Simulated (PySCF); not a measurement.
Geometry relaxation of CH2AlN

- system: CH2AlN
- method: PBE0-D3(BJ)/ma-def2-SVP geometry optimisation, gas phase (PySCF 2.14.0)

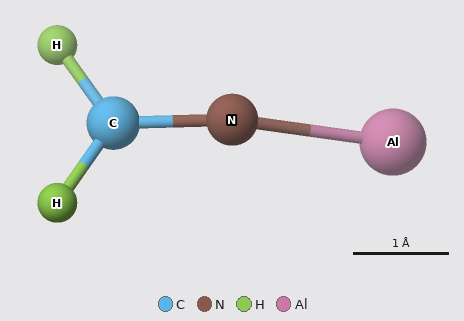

Figure 1. The structure as given in the input (ball-and-stick view, seen at a tilt). Sticks mark near contacts. Bond lengths as drawn: Al–N 1.78 Å, C–H 1.09 Å and C–N 1.25 Å.

Input file
```
{"job": {"xc": "PBE0", "basis": "ma-def2-SVP", "d3": "d3bj", "grid": 1, "kind": "geom"}, "charge": 0, "multiplicity": 1}
C      0.051312    -0.024029    -0.012532
N      1.266410    -0.281792     0.162488
H     -0.692088    -0.801062    -0.217168
H     -0.351635     0.991272     0.059546
Al     2.976203    -0.544200    -0.241020
```

The first line tells a small driver script what to run in PySCF; the rest is the geometry in Å.

Launch command:
```bash
OMP_NUM_THREADS=1 python <driver script> task.json out
```

The program's output
```
step   0  E = -336.09132570  max force = 0.013160
step   1  E = -336.09388235  max force = 0.009505
step   2  E = -336.09406559  max force = 0.001311
step   3  E = -336.09407372  max force = 0.000185
optimisation converged
```

Trajectory as extended XYZ (Å, eV, eV/Å), 4 frames, from step=0 to step=3
```
5
Properties=species:S:1:pos:R:3:forces:R:3 step=0 energy=-9145.51080
C     0.0513   -0.0240   -0.0125    0.4306  -0.1349   0.3457
N     1.2664   -0.2818    0.1625   -0.5242   0.1361  -0.2455
H    -0.6921   -0.8011   -0.2172   -0.3778  -0.3889  -0.1242
H    -0.3516    0.9913    0.0595   -0.2054   0.5166   0.0156
Al    2.9762   -0.5442   -0.2410    0.6767  -0.1290   0.0084
5
Properties=species:S:1:pos:R:3:forces:R:3 step=1 energy=-9145.58037
C     0.0423   -0.0264    0.0159   -0.4083   0.0942  -0.1874
N     1.2675   -0.2493   -0.0505    0.4888  -0.0852  -0.0293
H    -0.7232   -0.8259   -0.1163    0.0383   0.0476   0.0938
H    -0.3794    0.9947    0.1650    0.0253  -0.0783   0.0747
Al    3.0436   -0.5544   -0.2619   -0.1440   0.0217   0.0482
5
Properties=species:S:1:pos:R:3:forces:R:3 step=2 energy=-9145.58536
C     0.0403   -0.0249    0.0053   -0.0142   0.0282  -0.0067
N     1.2688   -0.2446   -0.0909    0.0510  -0.0231  -0.0159
H    -0.7256   -0.8262   -0.0911    0.0227   0.0111   0.0071
H    -0.3758    0.9905    0.1908    0.0080  -0.0280   0.0020
Al    3.0435   -0.5571   -0.2612   -0.0674   0.0118   0.0136
5
Properties=species:S:1:pos:R:3:forces:R:3 step=3 energy=-9145.58558
C     0.0410   -0.0225    0.0045    0.0065  -0.0095  -0.0046
N     1.2684   -0.2444   -0.1006   -0.0004  -0.0005   0.0014
H    -0.7244   -0.8236   -0.0884   -0.0022   0.0025   0.0005
H    -0.3729    0.9911    0.1975    0.0008   0.0056   0.0013
Al    3.0396   -0.5633   -0.2598   -0.0048   0.0020   0.0014
```

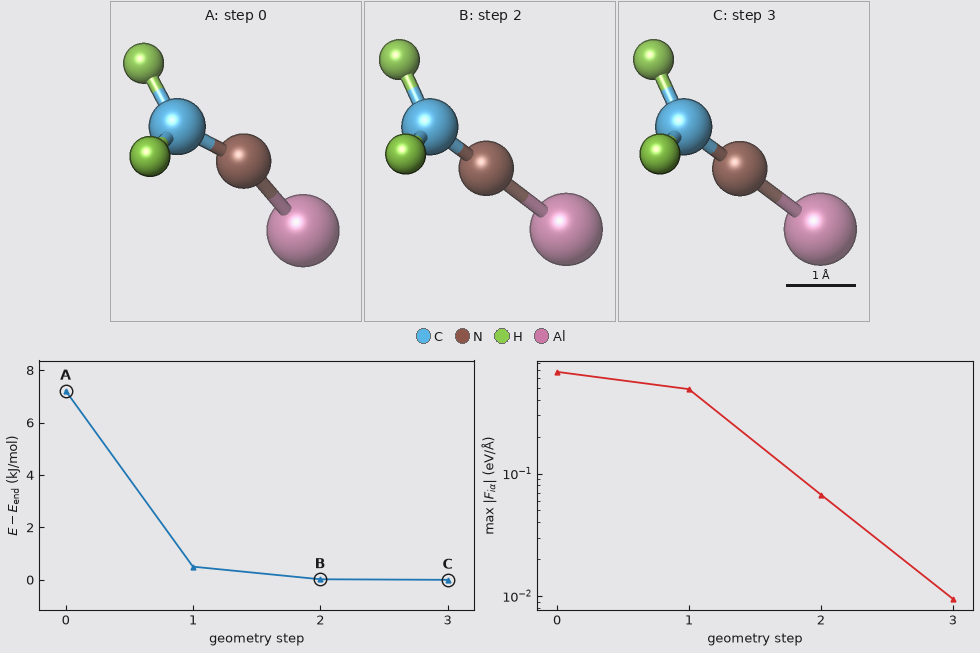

Figure 2. Frames of the relaxation (ball-and-stick view, seen at a tilt) above the curves, on which the letters mark them (steps are counted from 0).

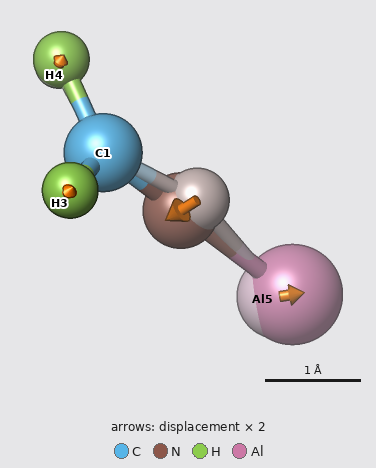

Figure 3. Start (faint) and end (solid) with the displacements as orange arrows, magnified 2 times (ball-and-stick view, seen at a tilt). The two geometries are laid on each other by the best rigid fit. Over 3 geometry steps the energy falls by 7.21 kJ/mol. Largest force component: 0.68 eV/Å at the start, 0.0095 eV/Å at the end. N2 moves most after the best rigid fit: 0.23 Å. By element the largest moves are N 0.23 Å, Al 0.14 Å, H 0.07 Å, C 0.02 Å. Among the contacts that change: N2–Al5 1.776 → 1.807 Å, C1–H3 1.095 → 1.112 Å. Among the angles that change: C1–N2–Al5 158.6° → 179.8°. (Atoms are counted from 1 in the order of the input.)

Summary

- outcome: converged
- total energy: −336.094074 hartree
- dipole moment: 1.81 D
- point group: C2v
- hardware: 1 CPU thread, shared host
- wall time: 3.6 s
- peak memory: 0.36 GiB

Hardware used: one thread of Arm Neoverse V1. The machine was shared with other jobs.
